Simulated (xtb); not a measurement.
**GFN0-xTB run of [VH4S4]− ([V(SH)4]-)**

Aim: the energy change on altering one bond length of [VH4S4]− ([V(SH)4]-) at GFN0-xTB, from 2 runs. 

The calculation is run with xtb 6.7.1.

4 further runs of the same task are left out: 4 set aside as unsound or not needed.

**1. The system as given**

[VH4S4]− has 9 atoms, charge -1, and is taken as a triplet. As SMILES, `[SH][V-]([SH])([SH])[SH]`. The shape comes from GFN2-xTB, which is rough for such elements, and wasn't checked as a minimum. This is one conformer, not always the lowest.

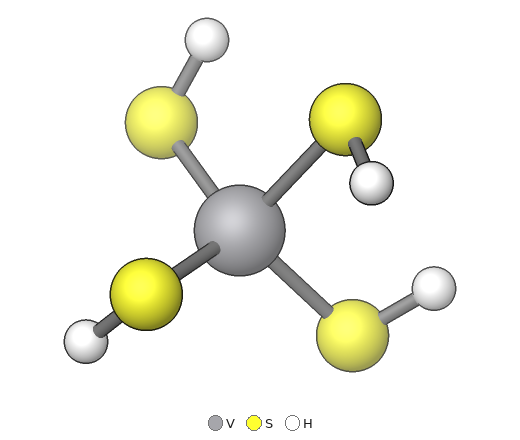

Viewed from a chosen angle; vanadium grey, sulfur yellow, hydrogen white.

**2. Energy and gradient at GFN0-xTB**

File struc.xyz:

```xyz
9
H4S4V
V      0.17836    -0.31084     0.14866
S      0.21259    -0.23665     2.39755
H     -0.32810     0.96459     2.55178
S      2.17196    -0.16796    -0.85070
H      2.59239    -1.32437    -0.32721
S     -0.82938     1.73069    -0.25117
H     -0.54543     1.73346    -1.55150
S     -1.29331    -1.66268    -0.86865
H     -2.15909    -0.72623    -1.24875
```

The run is started by

```console
$ xtb --chrg -1 --uhf 2 --grad --gfn0 --json -- struc.xyz | tee struc.out
```

Standard output:

```text
* xtb version 6.7.1
[...]
[WARNING] Please study the warnings concerning your input carefully
-1- prog_main_parseArguments: The use of '--gfn0' is discouraged, please use '--gfn 0' next time
########################################################################
[...]
          :  # basis functions                  58          :
[...]
          :  # electrons                        34          :
[...]
 Zeroth order Hamiltonian       ...        0 min,  0.001 sec (  9.453%)
[...]
         ::                     SUMMARY                     ::
         :::::::::::::::::::::::::::::::::::::::::::::::::::::
         :: total energy             -18.692250690425 Eh    ::
         :: gradient norm              0.016785940331 Eh/a0 ::
         :: HOMO-LUMO gap              0.922518346415 eV    ::
         ::.................................................::
         :: H0 energy                -17.525490084042 Eh    ::
         :: repulsion energy           0.053197449208 Eh    ::
         :: electrostat energy        -1.216107791273 Eh    ::
         :: -> Gsolv                   0.000000000000 Eh    ::
         ::    -> Gsasa                0.000000000000 Eh    ::
         ::    -> Gshift               0.000000000000 Eh    ::
         :: dispersion energy         -0.003850264318 Eh    ::
         :: short-range corr.          0.000000000000 Eh    ::
         :: add. restraining           0.000000000000 Eh    ::
         :: total charge              -1.000000000000 e     ::
         :::::::::::::::::::::::::::::::::::::::::::::::::::::
[...]
        18        1.0000           -0.3094392              -8.4203 (HOMO)
        19                         -0.2755373              -7.4978 (LUMO)
[...]
     #   Z          covCN         q      C6AA      α(0)
     1  23 V        3.372     0.638   115.735    19.463
     2  16 S        1.768    -0.422   156.929    21.122
     3   1 H        0.923     0.009     2.899     2.663
     4  16 S        1.767    -0.407   156.221    21.074
     5   1 H        0.923    -0.021     3.444     2.902
     6  16 S        1.766    -0.380   154.960    20.989
     7   1 H        0.923    -0.004     3.127     2.765
     8  16 S        1.768    -0.422   156.955    21.124
     9   1 H        0.923     0.008     2.918     2.671
[...]
     #   Z sym  total        # sym  WBO       # sym  WBO       # sym  WBO
 ---------------------------------------------------------------------------
     1  23 V    2.452 --     4 S    0.608     8 S    0.599     2 S    0.589
                             6 S    0.580
     2  16 S    1.593 --     3 H    0.953     1 V    0.589
     3   1 H    0.968 --     2 S    0.953
     4  16 S    1.600 --     5 H    0.947     1 V    0.608
     5   1 H    0.971 --     4 S    0.947
     6  16 S    1.582 --     7 H    0.958     1 V    0.580
     7   1 H    0.972 --     6 S    0.958
     8  16 S    1.604 --     9 H    0.951     1 V    0.599
     9   1 H    0.976 --     8 S    0.951
 ---------------------------------------------------------------------------
[...]
          | TOTAL ENERGY              -18.692250690425 Eh   |
          | GRADIENT NORM               0.016785940331 Eh/α |
          | HOMO-LUMO GAP               0.922518346415 eV   |
           -------------------------------------------------
[...]
```

Standard error:

```text
normal termination of xtb
```

It took 0.055 s on 1 thread of Intel Xeon Platinum 8259CL at 2.50GHz (Skylake/Cascade Lake), shared host.

**3. The distorted shape, same level**

File input.xyz:

```xyz
9
[V(SH)4]-
V      0.308225    -0.451305     0.205674
S      0.342455    -0.377115     2.454564
H     -0.198235     0.824125     2.608794
S      2.301825    -0.308425    -0.793686
H      2.722255    -1.464835    -0.270196
S     -0.699515     1.590225    -0.194156
H     -0.415565     1.592995    -1.494486
S     -1.163445    -1.803145    -0.811636
H     -2.159090    -0.726230    -1.248750
```

The run is started by

```console
$ xtb input.xyz -c -1 --uhf 2 --grad --gfn0 --json > run.log
```

Standard output:

```text
* xtb version 6.7.1
[...]
[WARNING] Please study the warnings concerning your input carefully
-1- prog_main_parseArguments: The use of '--gfn0' is discouraged, please use '--gfn 0' next time
########################################################################
[...]
          :  # basis functions                  58          :
[...]
          :  # electrons                        34          :
[...]
 Zeroth order Hamiltonian       ...        0 min,  0.001 sec (  8.996%)
[...]
         ::                     SUMMARY                     ::
         :::::::::::::::::::::::::::::::::::::::::::::::::::::
         :: total energy             -18.683473768304 Eh    ::
         :: gradient norm              0.052808087788 Eh/a0 ::
         :: HOMO-LUMO gap              0.958563018508 eV    ::
         ::.................................................::
         :: H0 energy                -17.507209549394 Eh    ::
         :: repulsion energy           0.044562199908 Eh    ::
         :: electrostat energy        -1.216973178987 Eh    ::
         :: -> Gsolv                   0.000000000000 Eh    ::
         ::    -> Gsasa                0.000000000000 Eh    ::
         ::    -> Gshift               0.000000000000 Eh    ::
         :: dispersion energy         -0.003853239831 Eh    ::
         :: short-range corr.          0.000000000000 Eh    ::
         :: add. restraining           0.000000000000 Eh    ::
         :: total charge              -1.000000000000 e     ::
         :::::::::::::::::::::::::::::::::::::::::::::::::::::
[...]
        18        1.0000           -0.3117107              -8.4821 (HOMO)
        19                         -0.2764842              -7.5235 (LUMO)
[...]
     #   Z          covCN         q      C6AA      α(0)
     1  23 V        3.372     0.639   115.718    19.462
     2  16 S        1.768    -0.420   156.852    21.117
     3   1 H        0.923     0.010     2.887     2.657
     4  16 S        1.767    -0.405   156.151    21.070
     5   1 H        0.923    -0.020     3.431     2.897
     6  16 S        1.766    -0.376   154.767    20.976
     7   1 H        0.923    -0.002     3.094     2.751
     8  16 S        1.712    -0.412   156.460    21.091
     9   1 H        0.867    -0.014     3.336     2.861
[...]
     #   Z sym  total        # sym  WBO       # sym  WBO       # sym  WBO
 ---------------------------------------------------------------------------
     1  23 V    2.521 --     8 S    0.645     4 S    0.605     2 S    0.587
                             6 S    0.578
     2  16 S    1.591 --     3 H    0.953     1 V    0.587
     3   1 H    0.968 --     2 S    0.953
     4  16 S    1.599 --     5 H    0.947     1 V    0.605
     5   1 H    0.971 --     4 S    0.947
     6  16 S    1.587 --     7 H    0.958     1 V    0.578
     7   1 H    0.972 --     6 S    0.958
     8  16 S    1.627 --     9 H    0.923     1 V    0.645
     9   1 H    0.981 --     8 S    0.923
 ---------------------------------------------------------------------------
[...]
          | TOTAL ENERGY              -18.683473768304 Eh   |
          | GRADIENT NORM               0.052808087788 Eh/α |
          | HOMO-LUMO GAP               0.958563018508 eV   |
           -------------------------------------------------
[...]
```

Standard error:

```text
normal termination of xtb
```

Run time: 0.084 s. Hardware: 1 thread of Intel Xeon Platinum 8259CL at 2.50GHz (Skylake/Cascade Lake), shared host.

**4. Results**

At GFN0-xTB:

| quantity | value |
| --- | --- |
| first shape: total energy | -18.69225 Eh |
| first shape: HOMO energy (partly filled) | -8.42 eV |
| first shape: LUMO energy | -7.50 eV |
| first shape: dispersion energy | -10.11 kJ/mol |
| first shape: largest force on an atom | 0.464 eV/Å |
| first shape: mean polarisability (D4 model) | 114.8 bohr³ |
| distorted shape: total energy | -18.68347 Eh |
| distorted shape: HOMO energy (partly filled) | -8.48 eV |
| distorted shape: LUMO energy | -7.52 eV |
| distorted shape: dispersion energy | -10.12 kJ/mol |
| distorted shape: largest force on an atom | 1.918 eV/Å |
| distorted shape: mean polarisability (D4 model) | 114.9 bohr³ |
| energy change with the S8–H9 bond stretched from 1.331 to 1.530 Å | 0.239 eV |

What this shows: With the S8–H9 bond stretched from 1.331 to 1.530 Å the energy rises by 0.24 eV (23.0 kJ/mol). The first shape isn't relaxed at this level, so the change isn't measured from a minimum. The largest force (first shape) is 0.46 eV/Å: the shape isn't a stationary point for this species at this level.
